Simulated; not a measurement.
# Run report: SnNH4Cl (charge −1), single-point calculation

System: SnNH4Cl, charge −1, multiplicity 2.
Method: HF/def2-TZVP, UHF, core potentials def2-TZVP.

The geometry was optimised with B3LYP/def2-SVP.

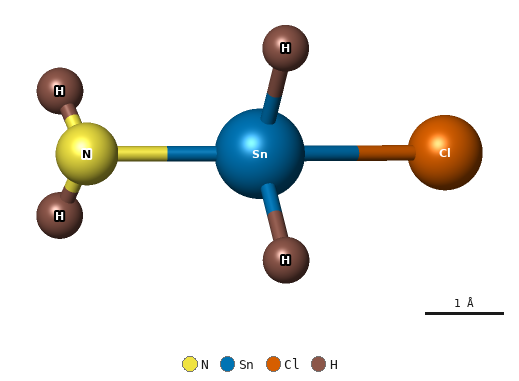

Fig. 1: The structure (ball-and-stick view, seen on its broad side). Sticks mark near contacts. Bond lengths as drawn: Cl–Sn 2.69 Å, H–N 1.03 Å, H–Sn 1.77 Å and N–Sn 2.25 Å.

**Input file**
```yaml
crystal:
  periodic: [false, false, false]
  atoms:
    - symbol: N
      position_ang: [-0.996504, 0.761137, -1.017912]
    - symbol: Sn
      position_ang: [0.391006, -0.335482, 0.367026]
    - symbol: Cl
      position_ang: [1.890304, -2.308235, 1.416259]
    - symbol: H
      position_ang: [-0.577859, 0.661794, -1.953062]
    - symbol: H
      position_ang: [-1.835072, 0.168327, -1.087920]
    - symbol: H
      position_ang: [-0.471924, 0.080678, 1.860939]
    - symbol: H
      position_ang: [1.661248, 0.903882, 0.368971]
basis:
  gaussian:
    orbitals: def2-TZVP
total_charge: -1
magnetization:
  spin_polarized: true
  initial_magnetization: 1
hamiltonian:
  xc: hf
```

Hardware: 1 thread of Arm Neoverse V1, 112 GiB of memory available, shared host.

Launch command:
```bash
dft run job.yaml --threads 1 --pin off --max-ram 3480MiB --events-out events.jsonl --progress --plain --runs-dir runs
```

**Log**
```
Functional definition: HF
  name "HF"
  exchange = exact_x
  correlation = 0
1208 factors; their error is unknown
mean field evaluation 1: about -19853.8233 eV, gradient 1.6e1 eV
mean field evaluation 2: about -19855.0742 eV, gradient 9.7e0 eV
mean field evaluation 4: about -19855.5589 eV, gradient 8.1e-1 eV
mean field evaluation 8: about -19855.5709 eV, gradient 9.2e-2 eV
mean field evaluation 16: about -19854.3091 eV, gradient 1.6e1 eV
mean field -19856.05062186 eV, -729.6964014387 hartree, gradient 1.5e-5 eV, S^2 0.773664; 0 other end points of the search recorded, 0 dependent functions left out
reference -19856.05062186 eV, -729.6964014387 hartree; 26, 25 occupied and 116, 117 virtual orbitals, 1208 factors
Total energy: -19856.05062186 eV, -729.6964014387 hartree
```

**Summary**

- outcome: converged
- total energy: −729.696401 hartree
- basis functions: 142
- ⟨S²⟩: 0.774
- SCF solution under orbital rotations: stable
- wall time: 5.1 s
- peak memory: 0.33 GiB
